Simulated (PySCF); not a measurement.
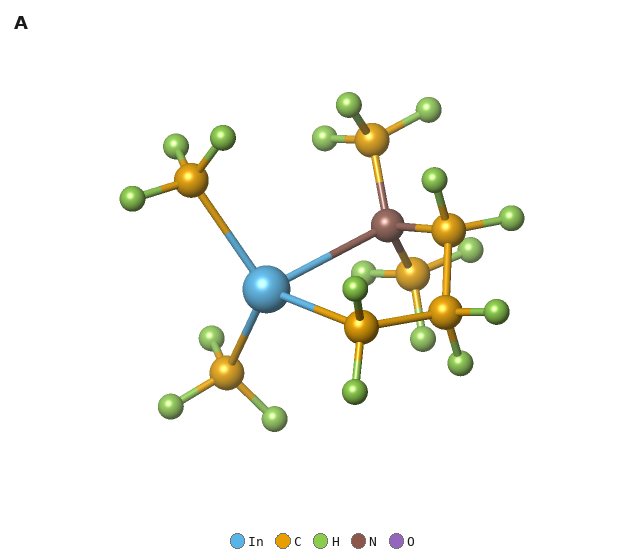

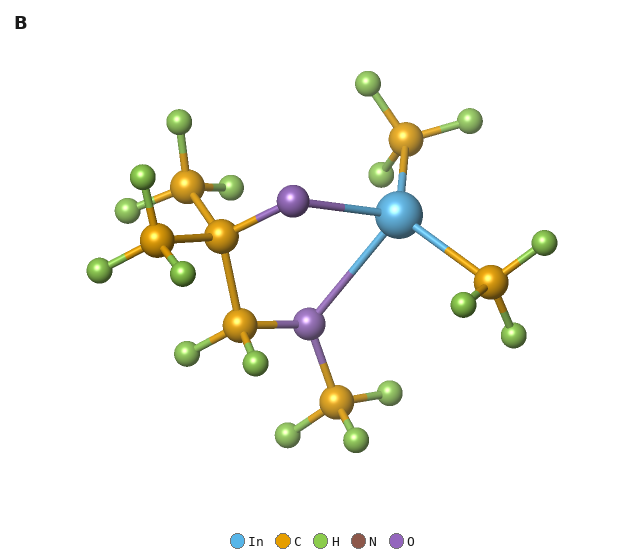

Two related species, optimised with PBE0-D3(BJ)/def2-SVP; properties computed with PySCF 2.14.0. Both: charge 0, singlet.

What are A and B?

Answer. A is InMe2(dmp), B is InMe2(mmp).

Compare them. With PBE0/def2-SVPD, core potentials on In: dipole moment (D), HOMO–LUMO gap (eV), HOMO energy (Kohn–Sham orbital) (eV), lowest vertical singlet excitation (eV), mean static polarisability (bohr³). With PBE0-D3(BJ)/def2-SVP: mean In–C length (Å).

```
                               quantity      A      B
                      dipole moment (D)   3.19   3.39
                     HOMO–LUMO gap (eV)   6.25   6.23
   HOMO energy (Kohn–Sham orbital) (eV)  −6.22  −6.42
lowest vertical singlet excitation (eV)   5.35   5.27
     mean static polarisability (bohr³)  131.5  130.2
                   mean In–C length (Å)  2.191  2.159
```

Each is one conformer, and no frequency run is at hand to confirm it as a minimum.

Wall times with 27 atoms in the input: TDDFT PBE0/def2-SVPD (2 runs), 62 s to 1.9 min each; PBE0-D3(BJ)/def2-SVP geometry optimisation (2 runs), 2 to 3.7 min each. They ran on 2 threads of Intel Xeon 6975P-C or Intel Xeon Platinum 8488C. This isn't a like-for-like benchmark. The hosts were shared with other jobs, which can slow a run.
